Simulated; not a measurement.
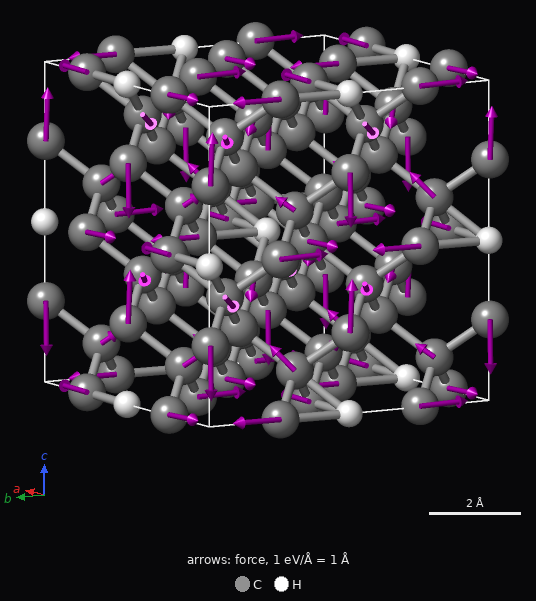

Starting geometry of a defect cell of composition HC16 (cell charge +1) with the computed forces as purple arrows. A ball-and-stick model of the conventional cell (4 times the calculation's cell) (origin shifted), seen from a free direction. Lengths and directions refer to the drawn axes.

It is an interstitial H in diamond C. The run was meant to prepare an end point of a later path (interstitial hop) calculation, from a guessed geometry; whether the relaxed structure still is that end point isn't judged here.

Level of theory: DFT PBE, scalar-relativistic, plane waves, PAW. Set-up: plane-wave cutoff 420 eV; k-point mesh 3 × 3 × 3; occupations gaussian; smearing width 0.02 eV; no spin polarisation; atoms relaxed in a fixed cell; force threshold 0.03 eV/Å; at most 60 steps.

Q: Is this structure relaxed? If not, where do the atoms go?

A: It isn't relaxed: the largest force vector, on C atoms, is 1.23 eV/Å. The final displacements have little in common with the starting forces (cosine between the two patterns 0.13). The largest move is that of the H atom, 0.85 Å along [2 1 0]. By element the largest moves are H 0.85 Å, C 0.15 Å. The cell stays as it was. Some distances before and after: C–H 1.766 → 1.183 Å, C–H 1.536 → 1.938 Å, C–H 1.535 → 1.182 Å, C–C 1.546 → 1.797 Å. Bond angles that change, for instance: C–C–C 109.5° → 102.4°, C–C–C 109.5° → 103.6°, C–C–C 109.5° → 115.2°. After 10 geometry steps the energy has fallen by 0.938 eV per cell of the calculation. Largest force component: 1.2 eV/Å at the start, 0.0095 eV/Å at the end. The run took 71 s on 1 thread of Arm Neoverse V2, with other jobs on the host, peak memory 0.34 GiB.

Limits of the set-up: the periodic images lie only 5.0 Å apart, so the values are limited by the cell's size; the cell is charged, on a uniform background, and energies carry no finite-size correction.
